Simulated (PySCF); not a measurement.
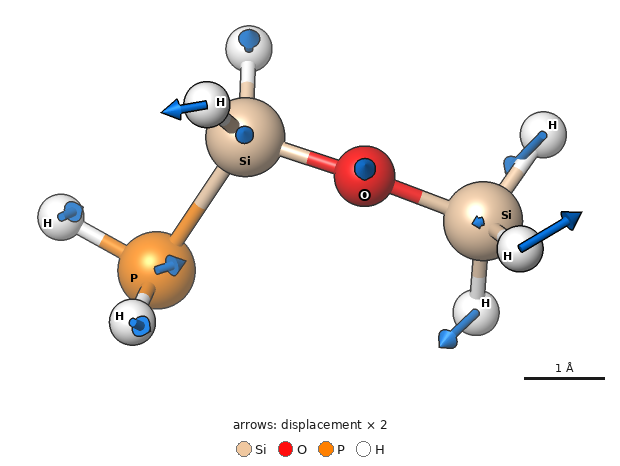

This is a relaxation of Si$_{2}$PH$_{7}$O. The starting structure is drawn; blue arrows show the displacements, magnified 2 times. The two geometries are superimposed by the best rigid fit.

The picture is a ball-and-stick view, seen face on.

The start comes from GFN2-xTB.

The calculation used PBE0-D3(BJ)/def2-SVP geometry optimisation, gas phase in PySCF. 

**What happened in the run?**

The energy falls by 0.232 eV in 10 geometry steps. The largest force component goes from 1 to 0.0073 eV/Å. The largest move after the best rigid fit is that of an H atom, 0.56 Å. Largest moves by element: H 0.56 Å, O 0.33 Å, P 0.24 Å, Si 0.15 Å. Some distances before and after: H–P 1.385 → 1.429 Å, O–Si 1.615 → 1.658 Å, H–Si 1.461 → 1.494 Å, P–Si 2.240 → 2.264 Å. Among the angles between lasting bonds that change: Si–O–Si 160.5° → 143.2°, O–Si–H 103.8° → 108.0°, O–Si–H 106.4° → 110.3°.

Run time: the PBE0-D3(BJ)/def2-SVP geometry optimisation behind this (11 atoms in its input) needed 33 s on one thread (processor not recorded).
